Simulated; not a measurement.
## Electronic structure of AlB$_{2}$ClFH$_{3}$O in real space

Input

```
crystal:
  periodic: [false, false, false]
  atoms:
    - { symbol: B, position_ang: [0.4934, -1.638, -0.8427] }
    - { symbol: B, position_ang: [0.6632, 0.0445, -0.7978] }
    - { symbol: F, position_ang: [1.6229, 0.6742, -1.6576] }
    - { symbol: Al, position_ang: [-0.3918, 1.2115, 0.4833] }
    - { symbol: O, position_ang: [-1.718, 0.4001, 1.5473] }
    - { symbol: Cl, position_ang: [-0.1584, 3.4036, 0.5698] }
    - { symbol: H, position_ang: [-0.28627, -0.63875, -0.77388] }
    - { symbol: H, position_ang: [1.1337, -2.2334, -1.5958] }
    - { symbol: H, position_ang: [-1.2216, 0.1971, 2.4344] }
magnetization:
  spin_polarized: true
basis:
  gaussian: { orbitals: def2-SVP }
hamiltonian:
  xc: hf
relax:
  f_tol: 0.02
  max_steps: 50
output:
  orbitals: {}
```

Run with:

```sh
dft run input.yaml --threads 2 --pin off --max-ram 3072MiB --backend cpu --events-out ev --progress --plain --runs-dir out
```

The fields are those of the run's last geometry, not of the input's.

Theory: UHF/def2-SVP.

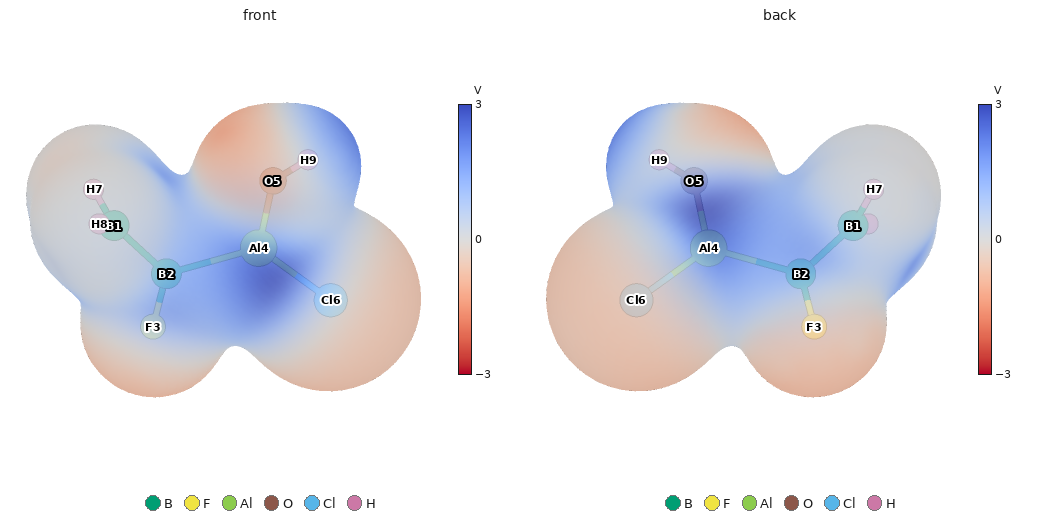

Figure 1. The electrostatic potential painted on the density surface at 0.001 e/bohr³, seen from the front and from behind; red is negative and blue positive.

Which sites attract a positive test charge, and which a negative one?

A positive charge is drawn to the negative regions and a negative charge to the positive ones. The most negative region (about −1.1 V, or −25 kcal/mol for a unit charge) lies over O5, the most positive (about +2.8 V, or +65 kcal/mol for a unit charge) over Al4. O5 is a likely acceptor of a hydrogen bond.

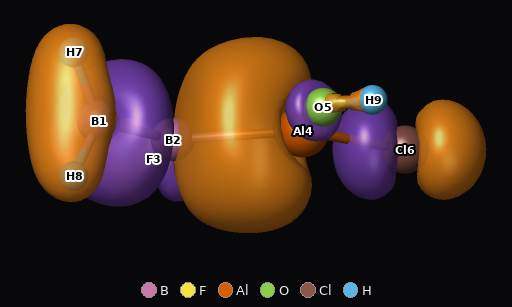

Figure 2. The HOMO at ±0.08 Å⁻³ᐟ² (orange and purple are the two phases), seen from one side.

Where does this orbital lie, and at what energy?

By Hirshfeld shares it lies mainly on B2 (about 35 %), Al4 (about 25 %), B1 (about 20 %), F3 (about 10 %) and Cl6 (about 10 %). Its energy is −10.11 eV.

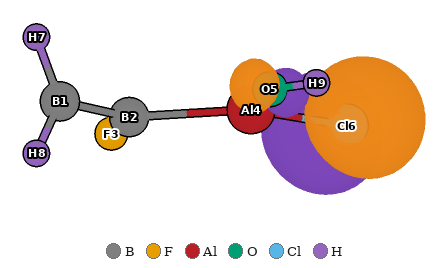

Figure 3. The HOMO−1 at ±0.15 Å⁻³ᐟ² (orange and purple are the two phases), seen from one side.

Where does this orbital lie, and at what energy?

Its weight (Hirshfeld) is mainly on Cl6 (about 85 %); largely a lone pair of Cl6. Its energy is −12.37 eV.

Time and hardware: the run behind this (9 atoms in its input) needed 76 s of wall time on 2 threads of Arm Neoverse V2, with a peak memory of 0.39 GiB. The host was shared, so the time is rough. The program was a development build.
